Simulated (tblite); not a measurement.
## Run report: C4H13NOSi2, geometry relaxation (part 1 of 3)

C4H13NOSi2, computed with GFN2-xTB geometry optimisation, gas phase (tblite 0.8.0).

It belongs to a series of runs on one base structure; here: H on C replaced by OC2H5.

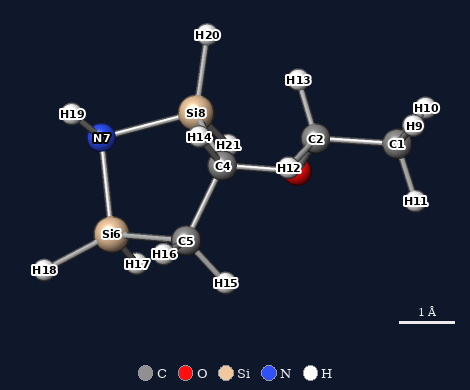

The input geometry (ball-and-stick view, seen at a tilt; atoms are numbered from 1 in the order of the input).

Summary:

```json
{"quantity": "outcome", "value": "converged"}
{"quantity": "total energy", "value": "−698.6609 eV"}
{"quantity": "hardware", "value": "1 CPU thread, shared host"}
{"quantity": "wall time", "value": "2.7 s"}
{"quantity": "peak memory", "value": "0.18 GiB"}
```

Input:
```
{"job": {"kind": "relax", "xc": "GFN2-xTB", "basis": "xTB"}, "charge": 0, "multiplicity": 1}
C      3.378400     0.133000    -0.316500
C      2.056000     0.173900     0.422900
O      1.003800    -0.017500    -0.462400
C     -0.196100     0.028000     0.236000
C     -0.967300    -1.286500     0.114600
Si    -2.782000    -0.879700     0.024300
N     -2.835100     0.845000     0.527200
Si    -1.336500     1.395300    -0.291800
H      4.261300     0.129600     0.381100
H      3.448300     1.046700    -0.962900
H      3.427200    -0.777100    -0.951000
H      2.089100    -0.661800     1.188300
H      1.951400     1.150100     0.964800
H      0.058000     0.185200     1.330900
H     -0.661900    -1.855900    -0.770800
H     -0.739700    -1.897100     1.032600
H     -3.234400    -0.912000    -1.367600
H     -3.597400    -1.750800     0.877100
H     -2.753000     0.939100     1.573300
H     -0.919300     2.724000     0.126100
H     -1.659400     1.305400    -1.735800
```

The first line tells a small driver script what to run in tblite; the rest is the geometry in Å.

Launch command:
```bash
OMP_NUM_THREADS=1 python <driver script> task.json out
```

What the program printed:
```
step      E/eV     max force
  0    -697.61891    1.821
  1    -697.85796    0.863
  2    -697.93324    0.514
  3    -697.95576    0.370
  4    -697.98481    0.332
  5    -698.01099    0.383
  6    -698.03717    0.427
  7    -698.05647    0.328
  8    -698.07445    0.280
  9    -698.09432    0.329
 10    -698.11630    0.393
 11    -698.13568    0.348
 12    -698.15095    0.301
 13    -698.16508    0.311
 14    -698.18191    0.337
 15    -698.20041    0.329
 16    -698.21672    0.289
 17    -698.23084    0.265
 18    -698.24874    0.390
 19    -698.26721    0.790
 20    -698.29007    0.682
 21    -698.31317    0.468
 22    -698.34172    0.504
 23    -698.35432    0.730
 24    -698.38761    0.659
 25    -698.40702    0.684
 26    -698.42831    0.408
 27    -698.43298    1.251
 28    -698.46033    0.326
 29    -698.47596    0.240
 30    -698.49631    0.442
 31    -698.50588    0.280
 32    -698.52349    0.181
 33    -698.52811    0.353
 34    -698.52994    0.292
 35    -698.53438    0.225
 36    -698.54174    0.317
 37    -698.54770    0.282
 38    -698.55108    0.153
 39    -698.55373    0.149
 40    -698.55581    0.216
 41    -698.55901    0.209
 42    -698.56144    0.106
 43    -698.56347    0.087
 44    -698.56525    0.087
 45    -698.56694    0.098
 46    -698.56851    0.087
 47    -698.56993    0.080
 48    -698.57121    0.091
 49    -698.57243    0.076
 50    -698.57364    0.075
 51    -698.57473    0.070
 52    -698.57556    0.081
 53    -698.57614    0.071
 54    -698.57651    0.044
 55    -698.57675    0.031
 56    -698.57699    0.035
 57    -698.57727    0.037
 58    -698.57757    0.045
 59    -698.57784    0.047
 60    -698.57810    0.034
 61    -698.57834    0.044
 62    -698.57857    0.033
 63    -698.57875    0.026
 64    -698.57886    0.023
 65    -698.57895    0.023
 66    -698.57910    0.028
 67    -698.57929    0.029
 68    -698.57952    0.034
 69    -698.57975    0.037
 70    -698.57999    0.038
 71    -698.58025    0.036
 72    -698.58050    0.032
 73    -698.58073    0.033
 74    -698.58094    0.029
 75    -698.58116    0.040
 76    -698.58137    0.036
 77    -698.58156    0.028
 78    -698.58178    0.031
 79    -698.58212    0.038
 80    -698.58265    0.049
 81    -698.58337    0.059
 82    -698.58417    0.070
 83    -698.58504    0.079
 84    -698.58620    0.092
 85    -698.58781    0.100
 86    -698.58909    0.173
 87    -698.58921    0.168
 88    -698.59216    0.077
 89    -698.59334    0.069
 90    -698.59513    0.108
 91    -698.59686    0.106
 92    -698.59930    0.173
 93    -698.60136    0.164
 94    -698.60430    0.147
 95    -698.60731    0.111
 96    -698.61053    0.109
 97    -698.61350    0.136
 98    -698.61634    0.133
 99    -698.61938    0.125
100    -698.62317    0.112
101    -698.62574    0.106
102    -698.62747    0.101
103    -698.62926    0.098
104    -698.63086    0.081
105    -698.63217    0.088
106    -698.63328    0.078
107    -698.63455    0.071
108    -698.63564    0.062
109    -698.63676    0.069
110    -698.63774    0.062
111    -698.63845    0.049
112    -698.63902    0.053
113    -698.63959    0.057
114    -698.64028    0.053
115    -698.64105    0.047
116    -698.64163    0.047
117    -698.64192    0.041
118    -698.64211    0.032
119    -698.64228    0.026
120    -698.64260    0.034
121    -698.64284    0.039
122    -698.64316    0.053
123    -698.64349    0.057
124    -698.64391    0.054
125    -698.64436    0.049
126    -698.64485    0.041
127    -698.64539    0.052
128    -698.64602    0.052
129    -698.64683    0.069
130    -698.64791    0.089
131    -698.64922    0.085
132    -698.65056    0.079
133    -698.65181    0.081
134    -698.65291    0.073
135    -698.65380    0.067
136    -698.65445    0.053
137    -698.65495    0.056
138    -698.65545    0.067
139    -698.65604    0.073
140    -698.65672    0.056
141    -698.65763    0.071
142    -698.65801    0.061
143    -698.65854    0.043
144    -698.65890    0.039
145    -698.65921    0.035
146    -698.65942    0.033
147    -698.65960    0.044
148    -698.65974    0.039
149    -698.65984    0.026
150    -698.65990    0.018
151    -698.65995    0.018
152    -698.66001    0.016
153    -698.66008    0.018
154    -698.66015    0.018
155    -698.66022    0.018
156    -698.66028    0.016
157    -698.66033    0.015
158    -698.66038    0.015
159    -698.66043    0.015
160    -698.66048    0.014
161    -698.66052    0.012
162    -698.66055    0.012
163    -698.66058    0.016
164    -698.66062    0.015
165    -698.66066    0.016
166    -698.66070    0.014
167    -698.66074    0.015
168    -698.66078    0.018
169    -698.66083    0.019
170    -698.66087    0.018
171    -698.66091    0.012
172    -698.66094    0.009
```

Trajectory as extended XYZ (Å, eV, eV/Å), 23 of the 173 frames kept, from step=0 to step=172:
```
21
Properties=species:S:1:pos:R:3:forces:R:3 step=0 energy=-697.61891
C     3.3784    0.1330   -0.3165    0.9720   0.4740  -0.5500
C     2.0560    0.1739    0.4229    1.1400  -0.4190   0.7350
O     1.0038   -0.0175   -0.4624    0.9300   0.1660  -0.2090
C    -0.1961    0.0280    0.2360   -0.2050  -0.4780   1.1360
C    -0.9673   -1.2865    0.1146    0.5850  -1.0430   1.0220
Si   -2.7820   -0.8797    0.0243   -1.2950   0.5500   0.3300
N    -2.8351    0.8450    0.5272    1.0970  -0.7010   0.6840
Si   -1.3365    1.3953   -0.2918   -1.4970   0.9470  -0.4240
H     4.2613    0.1296    0.3811   -0.9810   0.0160  -0.6040
H     3.4483    1.0467   -0.9629    0.0700  -0.9220   0.4160
H     3.4272   -0.7771   -0.9510   -0.0290   0.6800   0.3910
H     2.0891   -0.6618    1.1883   -0.2420   0.6190  -0.3680
H     1.9514    1.1501    0.9648    0.0520  -0.5000  -0.2350
H     0.0580    0.1852    1.3309   -0.4530  -0.1780  -0.7480
H    -0.6619   -1.8559   -0.7708    0.2150   0.2130   0.3220
H    -0.7397   -1.8971    1.0326   -0.1140   0.1310  -0.9750
H    -3.2344   -0.9120   -1.3676   -0.0890   0.0350   0.0680
H    -3.5974   -1.7508    0.8771    0.0170   0.1980   0.0340
H    -2.7530    0.9391    1.5733   -0.3510  -0.0100  -1.4980
H    -0.9193    2.7240    0.1261   -0.0220   0.0780   0.0920
H    -1.6594    1.3054   -1.7358    0.2010   0.1450   0.3830
21
Properties=species:S:1:pos:R:3:forces:R:3 step=8 energy=-698.07445
C     3.4283    0.1451   -0.3413   -0.0240  -0.0580  -0.0170
C     2.1232    0.1601    0.4442    0.1930   0.0560   0.0060
O     1.0395   -0.0056   -0.4345    0.0800   0.0020   0.1890
C    -0.2139    0.0126    0.2432    0.0170  -0.1150   0.1040
C    -0.9668   -1.3306    0.1484    0.0050  -0.0560  -0.1850
Si   -2.8325   -0.9329    0.0512    0.0190   0.1980   0.0880
N    -2.7788    0.7683    0.4832   -0.0730   0.0160  -0.0840
Si   -1.3626    1.4395   -0.3049   -0.1950  -0.0610   0.0110
H     4.2671    0.1460    0.3560   -0.0660  -0.0020  -0.1630
H     3.4948    1.0130   -0.9984   -0.0410  -0.0770   0.1380
H     3.4598   -0.7469   -0.9642    0.0740   0.0110   0.0840
H     2.1168   -0.6426    1.2057    0.0840   0.0270  -0.1340
H     2.0337    1.1208    0.9845   -0.0310  -0.0460  -0.0540
H    -0.0335    0.1836    1.3088    0.1310   0.0630   0.1980
H    -0.6075   -1.8343   -0.7410   -0.0340  -0.0830  -0.2650
H    -0.7256   -2.0010    0.9758    0.0750   0.1250   0.0700
H    -3.2952   -0.8995   -1.3414   -0.0540  -0.1450   0.1240
H    -3.6759   -1.7138    0.9624    0.0850   0.1520  -0.0420
H    -2.8748    0.9892    1.4626   -0.2000   0.0590  -0.1220
H    -0.9641    2.7676    0.1771   -0.1180  -0.1940   0.0300
H    -1.6409    1.3783   -1.7368    0.0720   0.1270   0.0270
21
Properties=species:S:1:pos:R:3:forces:R:3 step=16 energy=-698.21672
C     3.4746    0.1350   -0.3676   -0.0470  -0.0280   0.0300
C     2.2017    0.1478    0.4716   -0.0920   0.0240  -0.0240
O     1.0758    0.0038   -0.3643   -0.0190  -0.1180  -0.1340
C    -0.2006    0.0064    0.2816    0.0080  -0.1450   0.0780
C    -0.9548   -1.3376    0.1143    0.1620  -0.0530   0.0160
Si   -2.8285   -0.9572    0.0851   -0.0540   0.0790   0.0530
N    -2.8365    0.7524    0.3969    0.1150   0.0620  -0.0090
Si   -1.3833    1.4068   -0.2952    0.0340   0.1800   0.0370
H     4.3385    0.1570    0.2958   -0.0480   0.0680  -0.0680
H     3.4993    0.9997   -1.0304   -0.0050  -0.1360   0.0550
H     3.5198   -0.7742   -0.9628   -0.0440   0.0570  -0.0250
H     2.2471   -0.6639    1.2180   -0.0850   0.0230  -0.0490
H     2.1323    1.1063    1.0068    0.0080   0.0250   0.1250
H    -0.0525    0.1471    1.3627    0.0840   0.0670  -0.0080
H    -0.6226   -1.8039   -0.8111   -0.0680   0.1060  -0.1920
H    -0.6606   -2.0452    0.8948   -0.0720   0.0860   0.0620
H    -3.4105   -1.0457   -1.2486    0.0220  -0.1870  -0.1630
H    -3.6901   -1.5769    1.0729   -0.0040  -0.1920   0.2160
H    -3.1982    1.1220    1.2601   -0.0440  -0.0030  -0.1870
H    -1.1032    2.6987    0.2994    0.0790   0.2030   0.1660
H    -1.5565    1.5387   -1.7393    0.0700  -0.1200   0.0210
21
Properties=species:S:1:pos:R:3:forces:R:3 step=23 energy=-698.35432
C     3.4795    0.1214   -0.3769    0.0350   0.0520  -0.0900
C     2.2278    0.1349    0.4838   -0.1790  -0.0830  -0.0140
O     1.0986   -0.0191   -0.3456   -0.1700   0.0570  -0.2260
C    -0.1825    0.0167    0.3014   -0.0610  -0.1240   0.1910
C    -0.9762   -1.3041    0.0847    0.3400   0.0980   0.0990
Si   -2.8611   -0.9675    0.1165    0.1710   0.0210   0.0840
N    -2.8178    0.7519    0.3459   -0.2290   0.1850   0.3550
Si   -1.3406    1.4644   -0.2330   -0.0430  -0.0400   0.0260
H     4.3704    0.1877    0.2430   -0.0550  -0.0300   0.0380
H     3.4691    0.9628   -1.0619   -0.0310   0.0570  -0.0520
H     3.5154   -0.7915   -0.9627    0.0010  -0.0560   0.0060
H     2.2769   -0.6833    1.2137   -0.0320  -0.1440   0.1070
H     2.1692    1.0756    1.0481   -0.0500   0.1280   0.0030
H     0.0102    0.1115    1.3810   -0.1470   0.0380  -0.0080
H    -0.7004   -1.6863   -0.9014    0.0340  -0.0080   0.1160
H    -0.6393   -2.0437    0.8274   -0.1760   0.1020  -0.2990
H    -3.4442   -1.3031   -1.1957   -0.0140   0.0090   0.1340
H    -3.6139   -1.5544    1.2255    0.0350  -0.0390  -0.0050
H    -3.4744    1.2349    0.9581    0.3800  -0.2600  -0.5670
H    -1.1545    2.7268    0.4857    0.0710  -0.0390  -0.0700
H    -1.4212    1.5813   -1.6972    0.1190   0.0750   0.1720
21
Properties=species:S:1:pos:R:3:forces:R:3 step=31 energy=-698.50588
C     3.4536    0.1099   -0.4050    0.0980   0.0020  -0.0660
C     2.2146    0.1150    0.4734   -0.0800   0.0340   0.0330
O     1.0685    0.0248   -0.3315   -0.1520   0.0280  -0.0350
C    -0.1866    0.0300    0.3609   -0.1670  -0.2070   0.0880
C    -0.9573   -1.2736    0.0577    0.0260  -0.0610   0.0500
Si   -2.8339   -0.9906    0.1971   -0.0180  -0.0470  -0.0620
N    -2.8023    0.7398    0.3310   -0.1230   0.0820  -0.0120
Si   -1.3164    1.4953   -0.1452    0.1030  -0.0350  -0.1050
H     4.3437    0.2070    0.2081    0.0340   0.0180   0.0840
H     3.4245    0.9338   -1.1105   -0.0720   0.0620  -0.0190
H     3.5234   -0.8141   -0.9676   -0.0780  -0.1030  -0.0370
H     2.2594   -0.7198    1.1891   -0.0380  -0.0830   0.0060
H     2.1763    1.0464    1.0521    0.0460   0.1540   0.1290
H    -0.0199    0.0967    1.4469    0.1220  -0.0880  -0.1130
H    -0.6921   -1.5661   -0.9623   -0.0810   0.0690   0.0660
H    -0.6406   -2.1061    0.6943    0.1310   0.1700   0.0020
H    -3.4945   -1.5028   -1.0147   -0.0460   0.0770   0.0180
H    -3.5193   -1.5376    1.3721    0.0780   0.0250   0.0480
H    -3.6441    1.2820    0.4659    0.1710  -0.1740  -0.0930
H    -1.1559    2.7320    0.6169    0.0340  -0.0010   0.0400
H    -1.2099    1.7151   -1.5881    0.0140   0.0790  -0.0220
21
Properties=species:S:1:pos:R:3:forces:R:3 step=39 energy=-698.55373
C     3.4217    0.1085   -0.4169    0.0580  -0.0240   0.0220
C     2.1919    0.1229    0.4786    0.0180   0.0000  -0.0170
O     1.0409    0.0700   -0.3215    0.0090   0.0440  -0.0280
C    -0.2015    0.0206    0.3908   -0.0060  -0.0160  -0.0390
C    -0.9516   -1.2783    0.0610    0.0170  -0.0260  -0.0190
Si   -2.8267   -1.0155    0.2318    0.0260   0.0440  -0.0010
N    -2.8021    0.7237    0.2527   -0.0690   0.0720  -0.1110
Si   -1.2970    1.4987   -0.1273    0.0080   0.0160   0.0000
H     4.3116    0.2163    0.1949    0.0740   0.0050   0.0300
H     3.3835    0.9279   -1.1306   -0.0700  -0.0300   0.0270
H     3.4835   -0.8289   -0.9617   -0.0490  -0.0030  -0.0440
H     2.2149   -0.7388    1.1667    0.0330   0.0270   0.0050
H     2.1963    1.0445    1.0858   -0.0650  -0.0210   0.0090
H     0.0094    0.0394    1.4679   -0.0580   0.0640  -0.0380
H    -0.7268   -1.5156   -0.9801    0.0160  -0.0070  -0.0060
H    -0.5630   -2.1056    0.6556   -0.0400  -0.0350   0.0120
H    -3.5578   -1.5316   -0.9363    0.0070  -0.0060   0.0600
H    -3.4307   -1.5072    1.4755    0.0370   0.0140   0.0000
H    -3.6641    1.2442    0.2130    0.0790  -0.0620   0.0240
H    -1.1345    2.7035    0.6891   -0.0150  -0.0250   0.0450
H    -1.1071    1.8184   -1.5483   -0.0090  -0.0310   0.0680
21
Properties=species:S:1:pos:R:3:forces:R:3 step=47 energy=-698.56993
C     3.4146    0.1038   -0.4151    0.0150  -0.0030  -0.0120
C     2.1944    0.1216    0.4928   -0.0230  -0.0140  -0.0310
O     1.0470    0.0959   -0.3168   -0.0360  -0.0310  -0.0060
C    -0.2016    0.0210    0.3814   -0.0220   0.0490   0.0210
C    -0.9445   -1.2792    0.0448    0.0110   0.0180  -0.0230
Si   -2.8135   -1.0126    0.2509   -0.0090   0.0030  -0.0070
N    -2.8189    0.7214    0.1367    0.0330   0.0190   0.0080
Si   -1.2948    1.5107   -0.1089    0.0110   0.0270  -0.0580
H     4.3250    0.2119    0.1669    0.0030   0.0110   0.0370
H     3.3444    0.9180   -1.1304    0.0110   0.0240  -0.0010
H     3.4541   -0.8327   -0.9638   -0.0160  -0.0130  -0.0200
H     2.2131   -0.7508    1.1663   -0.0120   0.0220   0.0130
H     2.1929    1.0345    1.1132    0.0230  -0.0350   0.0030
H    -0.0018    0.0448    1.4587   -0.0200  -0.0100   0.0360
H    -0.7379   -1.5036   -1.0019    0.0280   0.0050  -0.0350
H    -0.5501   -2.1170    0.6213   -0.0230   0.0050   0.0260
H    -3.5970   -1.5837   -0.8484   -0.0190  -0.0550  -0.0060
H    -3.3480   -1.4546    1.5442    0.0160   0.0250   0.0240
H    -3.6860    1.2279    0.0695    0.0740  -0.0230   0.0180
H    -1.1531    2.6664    0.7870   -0.0310  -0.0620  -0.0330
H    -1.0472    1.8730   -1.5077   -0.0140   0.0370   0.0460
21
Properties=species:S:1:pos:R:3:forces:R:3 step=55 energy=-698.57675
C     3.4098    0.1005   -0.4185    0.0030  -0.0030   0.0030
C     2.1939    0.1140    0.4957   -0.0110   0.0020   0.0030
O     1.0451    0.0984   -0.3104   -0.0110  -0.0060  -0.0030
C    -0.2064    0.0238    0.3811   -0.0130   0.0210  -0.0020
C    -0.9444   -1.2744    0.0290    0.0120  -0.0080   0.0050
Si   -2.8111   -1.0156    0.2532    0.0130   0.0050   0.0090
N    -2.8145    0.7125    0.0787    0.0120  -0.0010  -0.0220
Si   -1.2913    1.5155   -0.1137   -0.0160   0.0230  -0.0030
H     4.3221    0.2076    0.1613    0.0010  -0.0190   0.0170
H     3.3370    0.9206   -1.1276    0.0030   0.0070   0.0080
H     3.4416   -0.8325   -0.9741    0.0150  -0.0020  -0.0110
H     2.2098   -0.7583    1.1688    0.0020  -0.0210  -0.0160
H     2.2038    1.0202    1.1242   -0.0110   0.0180   0.0000
H    -0.0219    0.0432    1.4622    0.0190  -0.0100  -0.0070
H    -0.7267   -1.4900   -1.0179   -0.0130  -0.0020  -0.0080
H    -0.5542   -2.1128    0.6067    0.0130  -0.0250   0.0070
H    -3.6272   -1.6433   -0.7910    0.0080  -0.0100   0.0090
H    -3.2918   -1.3990    1.5874   -0.0070   0.0050   0.0010
H    -3.6785    1.2193   -0.0007   -0.0020   0.0020   0.0080
H    -1.1861    2.6297    0.8349   -0.0070   0.0120  -0.0240
H    -1.0180    1.9374   -1.4888   -0.0100   0.0120   0.0270
21
Properties=species:S:1:pos:R:3:forces:R:3 step=63 energy=-698.57875
C     3.4096    0.0983   -0.4166    0.0130  -0.0020  -0.0030
C     2.1902    0.1085    0.4918   -0.0030  -0.0020   0.0060
O     1.0425    0.1004   -0.3153    0.0010   0.0010  -0.0150
C    -0.2071    0.0250    0.3785   -0.0020   0.0220  -0.0060
C    -0.9419   -1.2754    0.0272    0.0020   0.0020   0.0000
Si   -2.8061   -1.0168    0.2605   -0.0110  -0.0010   0.0160
N    -2.8137    0.7060    0.0424   -0.0040   0.0030   0.0100
Si   -1.2930    1.5214   -0.1102   -0.0050   0.0030   0.0000
H     4.3180    0.1911    0.1716    0.0100   0.0050   0.0100
H     3.3432    0.9271   -1.1157    0.0230   0.0120   0.0030
H     3.4434   -0.8281   -0.9827   -0.0080  -0.0080  -0.0150
H     2.2052   -0.7683    1.1585   -0.0130  -0.0220  -0.0010
H     2.1992    1.0118    1.1246   -0.0010   0.0090   0.0110
H    -0.0169    0.0400    1.4590    0.0000   0.0070  -0.0080
H    -0.7338   -1.4873   -1.0223    0.0020   0.0040  -0.0100
H    -0.5449   -2.1156    0.5983    0.0040  -0.0010   0.0080
H    -3.6284   -1.6743   -0.7592    0.0010   0.0000  -0.0020
H    -3.2755   -1.3714    1.6068   -0.0060   0.0000   0.0080
H    -3.6782    1.2135   -0.0260   -0.0060  -0.0050  -0.0040
H    -1.2066    2.6354    0.8419   -0.0020  -0.0190   0.0010
H    -1.0141    1.9756   -1.4724    0.0030  -0.0080  -0.0070
21
Properties=species:S:1:pos:R:3:forces:R:3 step=70 energy=-698.57999
C     3.4172    0.0967   -0.4127   -0.0110   0.0080   0.0070
C     2.1890    0.1027    0.4857   -0.0250   0.0040  -0.0040
O     1.0430    0.1069   -0.3256   -0.0090   0.0120  -0.0260
C    -0.2067    0.0313    0.3694    0.0060   0.0190   0.0010
C    -0.9408   -1.2714    0.0265    0.0030   0.0040   0.0040
Si   -2.8047   -1.0175    0.2731   -0.0110  -0.0090   0.0010
N    -2.8194    0.7030    0.0350    0.0180  -0.0100   0.0130
Si   -1.3012    1.5232   -0.1159    0.0240  -0.0070   0.0080
H     4.3209    0.1753    0.1858   -0.0080  -0.0370   0.0060
H     3.3715    0.9384   -1.0984   -0.0150   0.0020   0.0010
H     3.4437   -0.8212   -0.9940    0.0190   0.0130   0.0020
H     2.1921   -0.7824    1.1425    0.0180   0.0010  -0.0040
H     2.1937    1.0003    1.1267    0.0210  -0.0040   0.0190
H    -0.0124    0.0496    1.4489   -0.0110   0.0140   0.0040
H    -0.7390   -1.4836   -1.0243   -0.0110  -0.0030  -0.0100
H    -0.5366   -2.1096    0.5955    0.0040  -0.0040   0.0110
H    -3.6221   -1.6897   -0.7414   -0.0070   0.0020   0.0040
H    -3.2781   -1.3586    1.6231    0.0200   0.0040  -0.0180
H    -3.6856    1.2074   -0.0317   -0.0130   0.0000  -0.0070
H    -1.2200    2.6293    0.8446   -0.0010   0.0010   0.0080
H    -1.0134    1.9870   -1.4722   -0.0120  -0.0100  -0.0200
```

Hardware used: one thread of Arm Neoverse N1. The machine was shared with other jobs.
